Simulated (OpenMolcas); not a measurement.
# BNH2 (SMILES B[N]): a chain of runs

Aim: the energy (UHF/STO-3G), then a single-point energy (CASSCF(2,2)/STO-3G), then a single-point energy (CASPT2(2,2)/STO-3G), then the energy (SC-NEVPT2(2,2)/STO-3G), then a single-point energy (MRCI(2,2)/STO-3G) of BNH2. 

The results are computed with OpenMolcas 26.06.

**1. The structure to begin with**

The species is BNH2 (4 atoms), meant as a triplet with charge 0. SMILES: `B[N]`. The B1–H4 distance was set to 1.480 Å, away from the relaxed value.

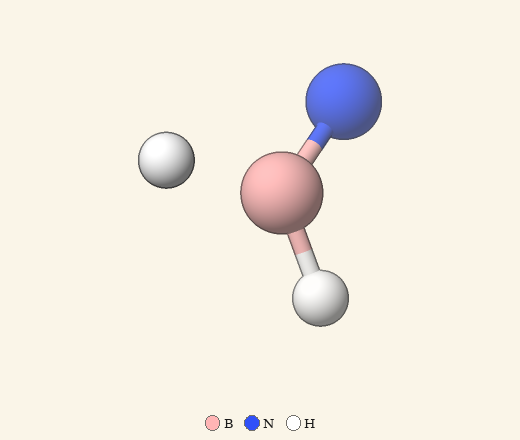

Viewed from a chosen angle; boron pink, nitrogen blue, hydrogen white.

**2. The energy at UHF/STO-3G (run 1)**

step1.inp reads:

```
&GATEWAY
  BASLIB=$CurrDir
  COORD
  4
  angstrom
  B       -0.057407      -0.156521       0.222144
  N        1.020123      -0.354761       0.943754
  H       -1.078577      -0.637091       0.580674
  H        0.050890       0.659060      -1.008340
  BASIS=STO-3G
  GROUP=NoSym

&SEWARD

&SCF
  UHF
  SPIN=3
  SCRAMBLE=0.25
  PRORBITALS=1 1
```

The basis set STO-3G is read from a file made from the Basis Set Exchange's data (not shown).

Started as:

```sh
export MOLCAS_MEM=1860
pymolcas step1.inp > step1.log
```

What it wrote:

```text
--- Start Module: gateway ---
[...]
--- Stop Module: gateway /rc=_RC_ALL_IS_WELL_ ---
--- Start Module: seward ---
[...]
      Basis functions           12
--- Stop Module: seward /rc=_RC_ALL_IS_WELL_ ---
--- Start Module: scf ---
[...]
       Convergence after  21 Iterations
[...]
::    Total SCF energy                                -79.1451581463
[...]
      Total spin, S                                     1.0060599046
[...]
      Total electronic charge=   14.000000
      Total            charge=   -0.000000
[...]
      Dipole Moment (debye):
      Origin of the operator (angstrom)=    0.4668   -0.2467    0.5635
                   X= -7.6469E-01               Y=  6.6392E-02               Z= -3.9615E-01           Total=  8.6377E-01
      Quadrupole Moment (debye*angstrom):
[...]
--- Stop Module: scf /rc=_RC_ALL_IS_WELL_ ---
[...]
```

It took 1.7 s on 1 thread of Arm Neoverse V2, shared host; peak memory 0.37 GiB.

**3. The energy at CASSCF(2,2)/STO-3G (run 2)**

step2.input reads:

```
* BH2N CASSCF
&GATEWAY
BASLIB
$CurrDir
COORD
4
angstrom
B       -0.057407      -0.156521       0.222144
N        1.020123      -0.354761       0.943754
H       -1.078577      -0.637091       0.580674
H        0.050890       0.659060      -1.008340
BASIS
STO-3G
GROUP
NoSym
&SEWARD
&RASSCF
FILEORB
$CurrDir/step1.UnaOrb
SPIN
3
NACTEL
2 0 0
INACTIVE
6
RAS2
2
ORBLISTING
Nothing
ORBAPPEAR
Compact
```

The basis set STO-3G is read from a file made from the Basis Set Exchange's data (not shown).

Started as:

```sh
export MOLCAS_MEM=1860
pymolcas step2.input > step2.log
```

What it wrote:

```text
--- Start Module: gateway ---
[...]
--- Stop Module: gateway /rc=_RC_ALL_IS_WELL_ ---
--- Start Module: seward ---
[...]
      Basis functions           12
--- Stop Module: seward /rc=_RC_ALL_IS_WELL_ ---
--- Start Module: rasscf ---
[...]
      Number of active orbitals                  2
[...]
      Spin quantum number                      1.0
[...]
      Active orbitals                            2
[...]
      Number of CSFs                             1
[...]
      Number of root(s) required                 1
[...]
      Convergence after 12 iterations
[...]
      printout of CI-coefficients larger than  0.05 for root  1
      energy=     -79.141153
      conf/sym  11     Coeff  Weight
             1  uu   1.00000 1.00000
      Natural orbitals and occupation numbers for root  1
      sym 1:   1.000000   1.000000
      ************************************************************************************************************************
      *                                                    Final results                                                     *
[...]
::    RASSCF root number  1 Total energy:    -79.14115278
[...]
      Total electronic charge=   14.000000
      Total            charge=   -0.000000
[...]
      Dipole Moment (debye):
      Origin of the operator (angstrom)=    0.4668   -0.2467    0.5635
                   X= -7.1150E-01               Y=  5.3273E-02               Z= -3.5533E-01           Total=  7.9708E-01
      Quadrupole Moment (debye*angstrom):
[...]
--- Stop Module: rasscf /rc=_RC_ALL_IS_WELL_ ---
[...]
```

It took 1.6 s on 1 thread of Arm Neoverse V2, shared host; peak memory 0.37 GiB.

**4. The energy at CASPT2(2,2)/STO-3G (run 3)**

step3.inp reads:

```
&GATEWAY
 BasLib=$CurrDir
 Coord
 4
 angstrom
 B       -0.057407      -0.156521       0.222144
 N        1.020123      -0.354761       0.943754
 H       -1.078577      -0.637091       0.580674
 H        0.050890       0.659060      -1.008340
 Basis=STO-3G
 Group=NoSym

&SEWARD

&RASSCF
 FileOrb=$CurrDir/step2.RasOrb
 Spin=3
 Nactel=2 0 0
 Inactive=6
 Ras2=2
 OrbListing=Nothing
 OrbAppear=Compact

&CASPT2
 Imaginary=0.1
 Frozen=2
```

The basis set STO-3G is read from a file made from the Basis Set Exchange's data (not shown).

Started as:

```sh
export MOLCAS_MEM=1860
pymolcas step3.inp > step3.log
```

What it wrote:

```text
--- Start Module: gateway ---
[...]
--- Stop Module: gateway /rc=_RC_ALL_IS_WELL_ ---
[...]
      Basis functions           12
[...]
--- Start Module: rasscf ---
[...]
      Number of active orbitals                  2
[...]
      Spin quantum number                      1.0
[...]
      Active orbitals                            2
[...]
      Number of CSFs                             1
[...]
      Number of root(s) required                 1
[...]
      Convergence after  4 iterations
[...]
      printout of CI-coefficients larger than  0.05 for root  1
      energy=     -79.141153
      conf/sym  11     Coeff  Weight
             1  uu   1.00000 1.00000
      Natural orbitals and occupation numbers for root  1
      sym 1:   1.000000   1.000000
      ************************************************************************************************************************
      *                                                    Final results                                                     *
[...]
::    RASSCF root number  1 Total energy:    -79.14115278
[...]
      Total electronic charge=   14.000000
      Total            charge=   -0.000000
[...]
      Dipole Moment (debye):
      Origin of the operator (angstrom)=    0.4668   -0.2467    0.5635
                   X= -7.1151E-01               Y=  5.3275E-02               Z= -3.5534E-01           Total=  7.9709E-01
      Quadrupole Moment (debye*angstrom):
[...]
--- Stop Module: rasscf /rc=_RC_ALL_IS_WELL_ ---
--- Start Module: caspt2 ---
[...]
 ###    WARNING: User changed nr of frozen orbitals.                         ###
 ###############################################################################
[...]
      E2 (Variational):          -0.0568905048
      Total energy:             -79.1980432873
[...]
      Reference weight:           0.97357
[...]
::    CASPT2 Root  1     Total energy:    -79.19804329
[...]
--- Stop Module: caspt2 /rc=_RC_ALL_IS_WELL_ ---
[...]
```

It took 1.6 s on 1 thread of Arm Neoverse V2, shared host; peak memory 0.37 GiB.

**5. A single-point energy at SC-NEVPT2(2,2)/STO-3G (run 4)**

step4.inp reads:

```
* BH2N NEVPT2
>>> EXPORT MOLCAS_PRINT=2

&gateway
 baslib
 $CurrDir
 coord
 4
 angstrom
 B       -0.057407      -0.156521       0.222144
 N        1.020123      -0.354761       0.943754
 H       -1.078577      -0.637091       0.580674
 H        0.050890       0.659060      -1.008340
 basis
 STO-3G
 group
 NoSym

&seward

&rasscf
 fileorb
 $CurrDir/step2.RasOrb
 spin
 3
 nactel
 2 0 0
 inactive
 6
 ras2
 2
 orblisting
 Nothing
 orbappear
 Compact

&caspt2
 sc-nevpt2
 frozen
 2
```

The basis set STO-3G is read from a file made from the Basis Set Exchange's data (not shown).

Started as:

```sh
export MOLCAS_MEM=1860
pymolcas step4.inp > step4.log
```

What it wrote:

```text
--- Start Module: gateway ---

                                              &GATEWAY

                       available to each process: 1.9 GB of memory, 1 thread

 Basis Set     1 Label: B.STO-3G
 Basis set is read from library:.
 basistype.tbl is not found

 Basis Set     2 Label: N.STO-3G
 Basis set is read from library:.
 basistype.tbl is not found

 Basis Set     3 Label: H.STO-3G
 Basis set is read from library:.
 basistype.tbl is not found

++    Symmetry information:
      ---------------------

                    Character Table for C1

                             E
                    a        1  x, y, xy, Rz, z, xz, Ry, yz, Rx, I
--

++    Basis set information:
      ----------------------

      Basis set label: B.STO-3G.........

[... 195 lines left out ...]
                                         RASSCF iterations: Energy and convergence statistics
[... 19 lines left out ...]
      printout of CI-coefficients larger than  0.05 for root  1
[... 4 lines left out ...]
      Natural orbitals and occupation numbers for root  1
[... 10 lines left out ...]
      RASSCF energy for state  1                    -79.14115278
[... 13 lines left out ...]
      Von Neumann Entropy (Root   1) =  1.00000
[... 57 lines left out ...]
      Spin density orbitals for root   1 are written to the SPDORB.1 file
[... 74 lines left out ...]
 Compute H0 matrices for state    1
[... 4 lines left out ...]
********************************************************************************
  NEVPT2 EQUATION SOLUTION
--------------------------------------------------------------------------------
 ###############################################################################
 ###    Location: AixRd                                                      ###
 ###    File: LUCIEX                                                         ###
 ###    Premature abort while reading buffer from disk                       ###
 ###    End of file reached                                                  ###
 ###############################################################################

--- Stop Module: caspt2 /rc=-6 ---

.########################.
.# Non-zero return code #.
.########################.

    Timing: Wall=1.34 User=1.03 System=0.30
```

Wall time 1.5 s (1 thread of Arm Neoverse V2, shared host); peak memory 0.36 GiB.

The run ended with an error.

**6. The energy at MRCI(2,2)/STO-3G (run 5)**

step5.input reads:

```
&GATEWAY
 BasLib=$CurrDir
 Coord
 4
 angstrom
 B       -0.057407      -0.156521       0.222144
 N        1.020123      -0.354761       0.943754
 H       -1.078577      -0.637091       0.580674
 H        0.050890       0.659060      -1.008340
 Basis=STO-3G
 Group=NoSym

&SEWARD

&RASSCF
 FileOrb=$CurrDir/step2.RasOrb
 Spin=3
 Nactel=2 0 0
 Inactive=6
 Ras2=2
 OrbListing=Nothing
 OrbAppear=Compact

&MOTRA
 LumOrb
 Frozen=2

&GUGA
 Electrons=10
 Spin=3
 Inactive=4
 Active=2
 CIAll=1

&MRCI
 SDCI
```

The basis set STO-3G is read from a file made from the Basis Set Exchange's data (not shown).

Started as:

```sh
export MOLCAS_MEM=1860
pymolcas step5.input > step5.log
```

What it wrote:

```text
--- Start Module: gateway ---
[...]
--- Stop Module: gateway /rc=_RC_ALL_IS_WELL_ ---
[...]
      Basis functions           12
[...]
      Number of active orbitals                  2
[...]
      Spin quantum number                      1.0
[...]
      Active orbitals                            2
[...]
      Number of CSFs                             1
[...]
      Number of root(s) required                 1
[...]
      Convergence after  4 iterations
[...]
      printout of CI-coefficients larger than  0.05 for root  1
      energy=     -79.141153
      conf/sym  11     Coeff  Weight
             1  uu   1.00000 1.00000
      Natural orbitals and occupation numbers for root  1
      sym 1:   1.000000   1.000000
      ************************************************************************************************************************
      *                                                    Final results                                                     *
[...]
::    RASSCF root number  1 Total energy:    -79.14115278
[...]
      Dipole Moment (debye):
      Origin of the operator (angstrom)=    0.4668   -0.2467    0.5635
                   X= -7.1151E-01               Y=  5.3275E-02               Z= -3.5534E-01           Total=  7.9709E-01
      Quadrupole Moment (debye*angstrom):
[...]
      *** WARNING: Default frozen orbitals is overwritten by user input.
      *** Default values:   2
[...]
--- Start Module: guga ---
[...]
--- Stop Module: guga /rc=_RC_ALL_IS_WELL_ ---
--- Start Module: mrci ---
[...]
       (But an ACPF correction will be computed)
       USE THE DEFAULT ACPF G-VALUE GFAC=  0.20000000000000001
[...]
                      CI ENERGY:   -79.22078102
[...]
                ACPF CORRECTION:    -0.00408203
[...]
      Total electronic charge=   14.000000
      Total            charge=    0.000000
[...]
     ACPF CORRECTION:     -0.00408203
[...]
  CI State   1     Total energy:    -79.22078102     QDav:     -0.00516877     QACPF:     -0.00408203
[...]
--- Stop Module: mrci /rc=_RC_ALL_IS_WELL_ ---
[...]
```

Run time: 1.6 s. Hardware: 1 thread of Arm Neoverse V2, shared host; peak memory 0.37 GiB.

**7. Summary of results**

| quantity | value |
| --- | --- |
| run 1, UHF/STO-3G: total energy | -79.14516 Eh |
| run 1, UHF/STO-3G: dipole moment | 0.86 D |
| run 1, UHF/STO-3G: HOMO energy (highest over α and β) | -9.90 eV |
| run 1, UHF/STO-3G: LUMO energy (lowest over α and β) | 3.10 eV |
| run 1, UHF/STO-3G: ⟨S²⟩ | 2.018 |
| run 2, CASSCF(2,2)/STO-3G: total energy | -79.14115 Eh |
| run 2, CASSCF(2,2)/STO-3G: dipole moment (CASSCF density) | 0.80 D |
| run 3, CASPT2(2,2)/STO-3G: total energy | -79.19804 Eh |
| run 3, CASPT2(2,2)/STO-3G: dipole moment (CASSCF density) | 0.80 D |
| run 5, MRCI(2,2)/STO-3G: total energy | -79.22078 Eh |
| run 5, MRCI(2,2)/STO-3G: dipole moment (CASSCF density) | 0.80 D |
| run 4, SC-NEVPT2(2,2)/STO-3G | no result (crashed) |

What this shows: Mulliken charges (run 1, UHF/STO-3G) run from -0.18 on N2 to +0.28 on B1; they depend strongly on the basis. Mulliken charges (run 3, CASPT2(2,2)/STO-3G) of the CASSCF density run from -0.18 on N2 to +0.29 on B1. 1 of the 5 runs did not end normally.
